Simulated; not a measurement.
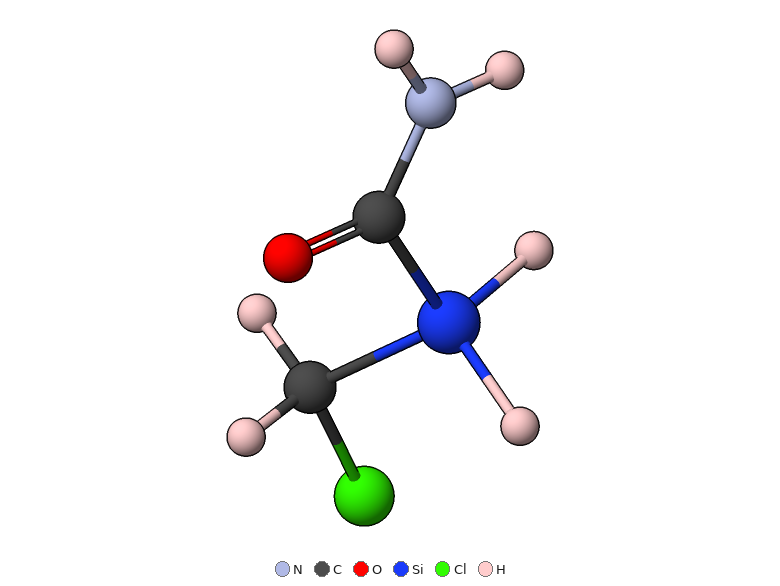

Source: calculation with the program.

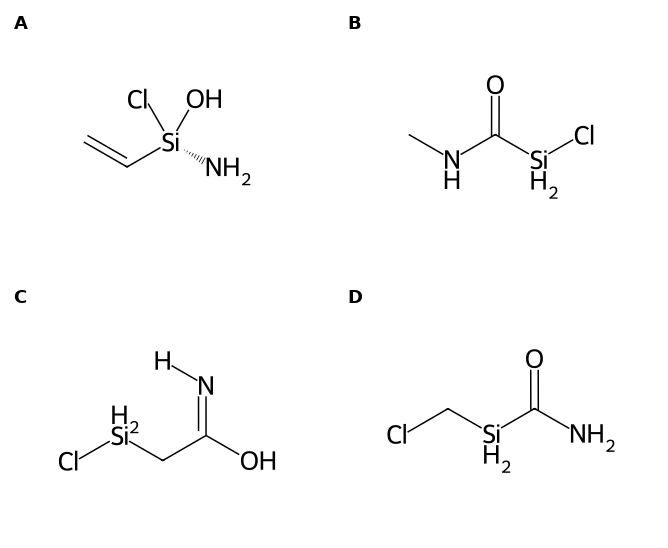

Question: The first picture shows one of the molecules drawn in the second. Which?

Answer: D, `NC(=O)[SiH2]CCl`.

Run times: 4 timed runs behind this (inputs of 12 atoms) took 2 to 35 s of wall time each, on 2 threads of AMD EPYC 7R13, plus one NVIDIA H100 GPU for 3 of the runs. The hosts and some GPUs were shared, and the program was a development build.
